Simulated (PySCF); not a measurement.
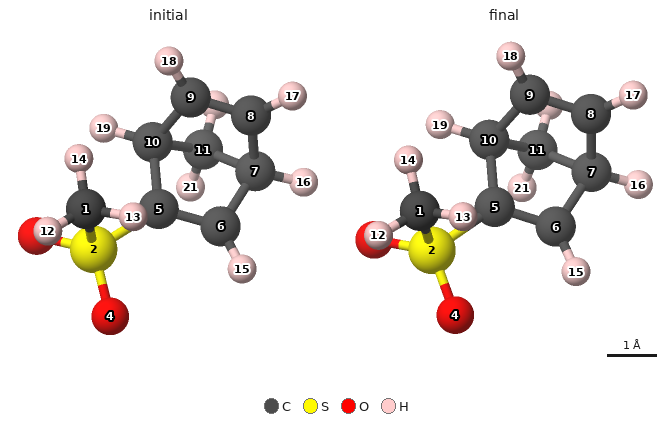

The structure of C8H10O2S before (left) and after (right) a relaxation, at one scale.

Style: ball-and-stick. Shown from a free direction.

The start comes from GFN2-xTB. Its atoms were then displaced at random by about 0.01 Å.

Theory: PBE0-D3(BJ)/def2-SVP geometry optimisation, gas phase (PySCF 2.14.0, density-fitted response routines). 

Question: Describe what moved and what it gained.

Answer: An O atom moves most after the best rigid fit: 0.20 Å. By element the largest moves are O 0.20 Å, H 0.19 Å, C 0.10 Å, S 0.06 Å. Near-neighbour distances that change, for instance: C–S 1.838 → 1.785 Å, C–H 1.065 → 1.099 Å, C–C 1.313 → 1.337 Å, O–S 1.438 → 1.462 Å. Bond angles that change, for instance: S–C–H 104.5° → 109.0°, H–C–H 114.3° → 110.2°, S–C–C 129.0° → 125.8°. The energy falls by 21.6 kJ/mol in 6 geometry steps.

The PBE0-D3(BJ)/def2-SVP geometry optimisation behind this (21 atoms in its input) took 3.2 min (wall time) on one thread of Arm Neoverse V1, with a peak memory of 1 GiB. The host was shared with other jobs, which can slow a run.
